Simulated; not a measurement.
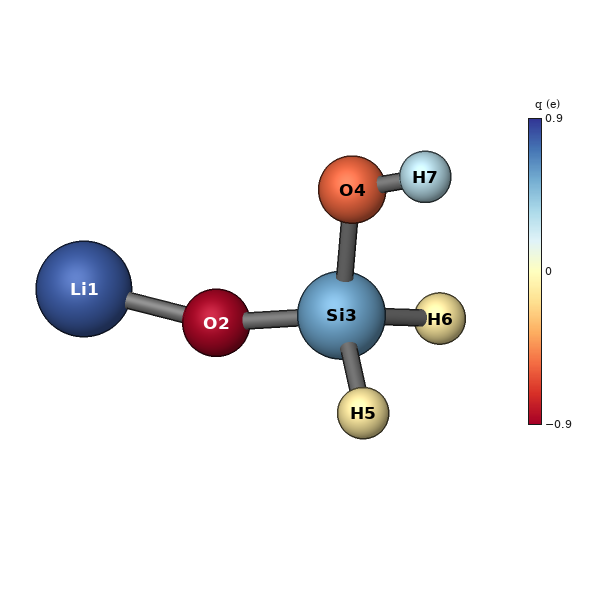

Atoms are coloured by their Mulliken charges. The geometry was computed by an optimisation with PBE0-D4/def2-TZVP. No frequency run is at hand to confirm it as a minimum. Properties computed with RKS PBE0-D4/def2-TZVP.

Give the Mulliken charges atom by atom.

```tsv
atom	value (e)
Li1	0.78
O2	−0.87
Si3	0.56
O4	−0.55
H5	−0.11
H6	−0.11
H7	0.31
```

Mulliken values depend strongly on the basis set and can even reverse the polarity of a bond.

Timing: the PBE0-D4/def2-TZVP run behind this (7 atoms in its input) took 21 s on 2 threads of Arm Neoverse V2. The host was shared, so the time is rough. The program was a development build.
